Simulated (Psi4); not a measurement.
# Run report: BF2, field calculation

The run: field calculation of BF2, multiplicity 2, SMILES F[B]F. Method and program: DSD-PBEB95/jun-cc-pV(D+d)Z, UKS, sfX2C, in an applied electric field (Psi4 1.11).

The geometry comes from this level: PBE0-D4/def2-TZVP.

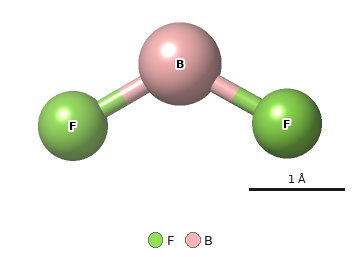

The structure as given in the input (ball-and-stick view, seen on its broad side). Bond lengths as drawn: B–F 1.31 Å.

Input file (job.dat)
```
memory 1600 mb

molecule {
  0 2
  F      0.96961847    -1.97344099     0.30235618
  B      0.52723359     0.45447913     0.34260735
  F     -1.51726111     1.39631863    -0.67009688
  units bohr
  symmetry c1
  no_reorient
  no_com
}

set {
  reference uks
  scf_type direct
  freeze_core true
  perturb_h true
  perturb_with dipole
  perturb_dipole [0.02, 0.0, 0.0]
  relativistic x2c
}

energy('dsd-pbeb95/jun-cc-pV(D+d)Z')
```

Launched with:
```bash
psi4 job.dat job.out -n 1
```

What the program printed
```
Psi4 1.11 release

Relativistic analytic gradients are not implemented yet, re-routing to finite differences.

   => Loading Basis Set <=

    Name: JUN-CC-PV(D+D)Z
    Role: ORBITAL
    Keyword: BASIS

         ---------------------------------------------------------
                                   SCF
                              UKS Reference
                        1 Threads,   1525 MiB Core
         ---------------------------------------------------------

  ==> Geometry <==

    Molecular point group: c1
    Full point group: C1

    Geometry (in Bohr), charge = 0, multiplicity = 2:

       Center              X                  Y                   Z               Mass
    ------------   -----------------  -----------------  -----------------  -----------------
         F            0.969618470000    -1.973440990000     0.302356180000    18.998403162730
         B            0.527233590000     0.454479130000     0.342607350000    11.009305360000
         F           -1.517261110000     1.396318630000    -0.670096880000    18.998403162730

  Running in c1 symmetry.

  Rotational constants: A =      4.33401  B =      0.34276  C =      0.31764 [cm^-1]
  Rotational constants: A = 129930.23163  B =  10275.72256  C =   9522.61284 [MHz]
  Nuclear repulsion =   55.256432038031015

  Charge       = 0
  Multiplicity = 2
  Electrons    = 23
  Nalpha       = 12
  Nbeta        = 11

  ==> Algorithm <==

  SCF Algorithm Type is DIRECT.
  DIIS enabled.
  MOM disabled.
  Fractional occupation disabled.
  Guess Type is SAD.
  Energy threshold   = 1.00e-06
  Density threshold  = 1.00e-06
  Integral threshold = 1.00e-12

  ==> Primary Basis <==

  Basis Set: JUN-CC-PV(D+D)Z
    Blend: JUN-CC-PV(D+D)Z
    Number of shells: 24
    Number of basis functions: 54
    Number of Cartesian functions: 57
    Spherical Harmonics?: true
    Max angular momentum: 2

  ==> DFT Potential <==

   => LibXC <=

    Version 7.1.2

   => Composite Functional: DSD-PBEB95 <=

    DSD-PBEB95 SCS Double Hybrid Meta-GGA XC Functional (not dispersion corrected)

    Deriv               =              1
    GGA                 =           TRUE
    Meta                =           TRUE

    Exchange Hybrid     =           TRUE
    MP2 Hybrid          =           TRUE

   => Exchange Functionals <=

    0.3100     XC_GGA_X_PBE

   => Exact (HF) Exchange <=

    0.6900               HF

   => Correlation Functionals <=

    0.5400   XC_MGGA_C_BC95

   => MP2 Correlation <=

    MP2 SCS Hybrid      =           TRUE
    MP2 OS Alpha        =       0.480000
    MP2 SS Alpha        =       0.220000

   => LibXC Density Thresholds  <==

    XC_MGGA_C_BC95:  1.00E-14
    XC_GGA_X_PBE:  1.00E-15

   => Molecular Quadrature <=

    Radial Scheme          =       TREUTLER
    Pruning Scheme         =           NONE
    Nuclear Scheme         =       TREUTLER

    Blocking Scheme        =         OCTREE
    BS radius alpha        =              1
    Pruning alpha          =              1
    Radial Points          =             75
    Spherical Points       =            302
    Total Points           =          66694
    Total Blocks           =            557
    Max Points             =            255
    Max Functions          =             54
    Weights Tolerance      =       1.00E-15

   => Loading Basis Set <=

    Name: (JUN-CC-PV(D+D)Z AUX)
    Role: JKFIT
    Keyword: DF_BASIS_SCF

   => Loading Basis Set <=

    Name: (JUN-CC-PV(D+D)Z AUX)
    Role: DECON
    Keyword: BASIS_RELATIVISTIC

  Starting with a DF guess...

  ==> Integral Setup <==

  DFHelper Memory: AOs need 0.006 GiB; user supplied 0.875 GiB.
  SCF_SUBTYPE=INCORE selected. In-core MEM_DF algorithm will be used.
  Using in-core AOs.

  ==> MemDFJK: Density-Fitted J/K Matrices <==

    J tasked:                   Yes
    K tasked:                   Yes
    wK tasked:                   No
    Memory [MiB]:               896
    Algorithm:                 Core
    Schwarz Cutoff:           1E-12
    Mask sparsity (%):       0.0000
    Fitting Condition:        1E-10

   => Auxiliary Basis Set <=

  Basis Set: (JUN-CC-PV(D+D)Z AUX)
    Blend: JUN-CC-PVDZ-JKFIT
    Number of shells: 81
    Number of basis functions: 237
    Number of Cartesian functions: 273
    Spherical Harmonics?: true
    Max angular momentum: 3

  Cached 100.0% of DFT collocation blocks in 0.242 [GiB].

 OEINTS: Using relativistic (X2C) overlap, kinetic, and potential integrals.
  Perturbing V by 0.020000 mu(x).

  perturb_with = DIPOLE         ------------------------------------------------------------
         Spin-Free X2C Integrals at the One-Electron Level (SFX2C-1e)
         ------------------------------------------------------------

  ==> X2C Options <==

    Computational Basis: JUN-CC-PV(D+D)Z
    X2C Basis: (JUN-CC-PV(D+D)Z AUX)
    The X2C Hamiltonian will be computed in the X2C Basis

    Perturbing V by 0.020000 mu(x).

    Comparing only 54 out of 90 elements of H_Dirac

    The 1-norm of |H_X2C - H_Dirac| is: 31.768609039864

    WARNING: The X2C and Dirac Hamiltonians have substatially different eigenvalues!
             This is probably caused by the recontraction of the basis set.

  Minimum eigenvalue in the overlap matrix is 1.9016073221E-03.
  Reciprocal condition number of the overlap matrix is 3.7898319488E-04.
    Using symmetric orthogonalization.

  ==> Pre-Iterations <==

  SCF Guess: Superposition of Atomic Densities via on-the-fly atomic UHF (no occupation information).

   -------------------------
    Irrep   Nso     Nmo
   -------------------------
     A         54      54
   -------------------------
    Total      54      54
   -------------------------

  ==> Iterations <==

                           Total Energy        Delta E     RMS |[F,P]|

   @DF-UKS iter SAD:  -223.52723297117515   -2.23527e+02   0.00000e+00
   @DF-UKS iter   1:  -224.17122230228551   -6.43989e-01   7.64878e-03 DIIS/ADIIS
   @DF-UKS iter   2:  -224.18162197337415   -1.03997e-02   7.21043e-03 DIIS/ADIIS
   @DF-UKS iter   3:  -224.22860616392117   -4.69842e-02   2.61171e-04 DIIS/ADIIS
   @DF-UKS iter   4:  -224.22884668122884   -2.40517e-04   7.01372e-05 DIIS
   @DF-UKS iter   5:  -224.22886494269480   -1.82615e-05   4.49082e-05 DIIS
   @DF-UKS iter   6:  -224.22887011510943   -5.17241e-06   1.48562e-05 DIIS
   @DF-UKS iter   7:  -224.22887136278842   -1.24768e-06   5.04268e-06 DIIS
   @DF-UKS iter   8:  -224.22887156127433   -1.98486e-07   1.34501e-06 DIIS
   @DF-UKS iter   9:  -224.22887157782782   -1.65535e-08   4.31080e-07 DIIS

  DF guess converged.

  ==> DirectJK: Integral-Direct J/K Matrices <==

    J tasked:                  Yes
    K tasked:                  Yes
    wK tasked:                  No
    Integrals threads:           1
    Screening Type:           CSAM
    Screening Cutoff:        1E-12
    Incremental Fock:           No

   @UKS iter  10:  -224.22895223913986   -2.24229e+02   5.85871e-06 DIIS
   @UKS iter  11:  -224.22895229774011   -5.86002e-08   2.03218e-06 DIIS
   @UKS iter  12:  -224.22895230157860   -3.83849e-09   1.06453e-06 DIIS
   @UKS iter  13:  -224.22895230276509   -1.18649e-09   2.52785e-07 DIIS
  Energy and wave function converged.

  ==> Post-Iterations <==

   Electrons on quadrature grid:
      Nalpha   =   12.0000019186 ; deviation = 1.919e-06
      Nbeta    =   11.0000025660 ; deviation = 2.566e-06
      Ntotal   =   23.0000044846 ; deviation = 4.485e-06

   @Spin Contamination Metric:   2.008143724E-03
   @S^2 Expected:                7.500000000E-01
   @S^2 Observed:                7.520081437E-01
   @S   Expected:                5.000000000E-01
   @S   Observed:                5.000000000E-01

    Orbital Energies [Eh]
    ---------------------

    Alpha Occupied:

       1A    -25.775636     2A    -25.750934     3A     -7.450505
       4A     -1.539690     5A     -1.500860     6A     -0.769004
       7A     -0.712545     8A     -0.676043     9A     -0.663469
      10A     -0.598834    11A     -0.596008    12A     -0.371028

    Alpha Virtual:

      13A     -0.038473    14A      0.010258    15A      0.028638
      16A      0.062730    17A      0.098100    18A      0.193930
      19A      0.214202    20A      0.229230    21A      0.237586
      22A      0.270153    23A      0.282015    24A      0.294793
      25A      0.331227    26A      0.348992    27A      0.431168
      28A      0.499519    29A      0.527541    30A      0.601193
      31A      0.819150    32A      0.822935    33A      0.922875
      34A      0.929684    35A      1.261030    36A      1.278691
      37A      1.550889    38A      1.567054    39A      1.592870
      40A      1.608625    41A      1.652640    42A      1.744509
      43A      2.482972    44A      2.515164    45A      3.726566
      46A      3.735626    47A      3.752348    48A      3.784726
      49A      3.845627    50A      3.904405    51A      4.002063
      52A      4.171960    53A      4.255874    54A      4.387728

    Beta Occupied:

       1A    -25.772136     2A    -25.747820     3A     -7.433740
       4A     -1.529273     5A     -1.491226     6A     -0.757191
       7A     -0.695591     8A     -0.659962     9A     -0.644459
      10A     -0.599626    11A     -0.585860

    Beta Virtual:

      12A     -0.062295    13A      0.005436    14A      0.024775
      15A      0.039426    16A      0.094822    17A      0.115276
      18A      0.201021    19A      0.231795    20A      0.233788
      21A      0.247338    22A      0.279154    23A      0.287622
      24A      0.304642    25A      0.345207    26A      0.370186
      27A      0.449865    28A      0.511840    29A      0.549596
      30A      0.643773    31A      0.851131    32A      0.866440
      33A      0.944858    34A      0.966143    35A      1.291369
      36A      1.300392    37A      1.552607    38A      1.576257
      39A      1.593935    40A      1.617303    41A      1.660596
      42A      1.752371    43A      2.487731    44A      2.519575
      45A      3.729230    46A      3.737400    47A      3.757136
      48A      3.789259    49A      3.856523    50A      3.905943
      51A      4.008777    52A      4.180459    53A      4.263191
      54A      4.394585

    Final Occupation by Irrep:
              A
    DOCC [    11 ]
    SOCC [     1 ]
    NA   [    12 ]
    NB   [    11 ]

  @UKS Final Energy:  -224.22895230276509

   => Energetics <=

    Nuclear Repulsion Energy =             55.2564320380310150
    One-Electron Energy =                -420.9382052831622900
    Two-Electron Energy =                 149.3481559276145845
    DFT Exchange-Correlation Energy =      -7.8953349852483763
    Empirical Dispersion Energy =           0.0000000000000000
    VV10 Nonlocal Energy =                  0.0000000000000000
    Total Energy =                       -224.2289523027650944

  UHF NO Occupations:
  HONO-2 :   10  A 1.9995882
  HONO-1 :   11  A 1.9995227
  HONO-0 :   12  A 1.0000000
  LUNO+0 :   13  A 0.0004773
  LUNO+1 :   14  A 0.0004118
  LUNO+2 :   15  A 0.0000895
  LUNO+3 :   16  A 0.0000094

Computation Completed

Properties will be evaluated at   0.000000,   0.000000,   0.000000 [a0]

Properties computed using the SCF density matrix

 Multipole Moments:

 ------------------------------------------------------------------------------------
     Multipole            Electronic (a.u.)      Nuclear  (a.u.)        Total (a.u.)
 ------------------------------------------------------------------------------------

 L = 1.  Multiply by 2.5417464519 to convert [e a0] to [Debye]
 Dipole X            :          2.1334817           -2.2926158           -0.1591341
 Dipole Y            :          3.0760520           -2.9217056            0.1543464
 Dipole Z            :          1.6909368           -1.5966296            0.0943073
 Magnitude           :                                                    0.2409156

 ------------------------------------------------------------------------------------

	total time  =          8 seconds =       0.13 minutes

   => Loading Basis Set <=

    Name: (JUN-CC-PV(D+D)Z AUX)
    Role: RIFIT
    Keyword: DF_BASIS_MP2

	 --------------------------------------------------------
	                          DF-MP2
	      2nd-Order Density-Fitted Moller-Plesset Theory
	              UMP2 Wavefunction,   1 Threads

	 --------------------------------------------------------

	 --------------------------------------------------------
	                 NBF =    54, NAUX =   195
	 --------------------------------------------------------
	   CLASS    FOCC     OCC    AOCC    AVIR     VIR    FVIR
	   ALPHA       3      12       9      42      42       0
	    BETA       3      11       8      43      43       0
	 --------------------------------------------------------

	-----------------------------------------------------------
	 ==================> DF-MP2 Energies <====================
	-----------------------------------------------------------
	 Reference Energy          =    -224.2289523027650944 [Eh]
	 Singles Energy            =      -0.0000000000000000 [Eh]
	 Same-Spin Energy          =      -0.1402625201027807 [Eh]
	 Opposite-Spin Energy      =      -0.3588481535260409 [Eh]
	 Correlation Energy        =      -0.4991106736288216 [Eh]
	 Total Energy              =    -224.7280629763939146 [Eh]
	-----------------------------------------------------------
	 ================> DF-SCS-MP2 Energies <==================
	-----------------------------------------------------------
	 SCS Same-Spin Scale       =       0.2200000000000000 [-]
	 SCS Opposite-Spin Scale   =       0.4800000000000000 [-]
	 SCS Same-Spin Energy      =      -0.0308577544226117 [Eh]
	 SCS Opposite-Spin Energy  =      -0.1722471136924996 [Eh]
	 SCS Correlation Energy    =      -0.4773719575988426 [Eh]
	 SCS Total Energy          =    -224.7063242603639424 [Eh]
	-----------------------------------------------------------

    DSD-PBEB95 Energy Summary
    -------------------------
    DFT Reference Energy                  =  -224.2289523027650944
    Scaled MP2 Correlation                =    -0.2031048681151114
    @Final double-hybrid DFT total energy =  -224.4320571708801992

	total time  =          0 seconds =       0.00 minutes

    Psi4 run time: 0:00:07.78
```

Summary

- outcome: converged
- total energy: −224.432057 hartree
- SCF energy: −224.228952 hartree
- basis functions: 54
- ⟨S²⟩: 0.752
- hardware: 1 thread of Intel Xeon @ 2.50GHz (Skylake/Cascade Lake), 16 GiB of memory available, shared host
- wall time: 9.3 s
- peak memory: 0.47 GiB
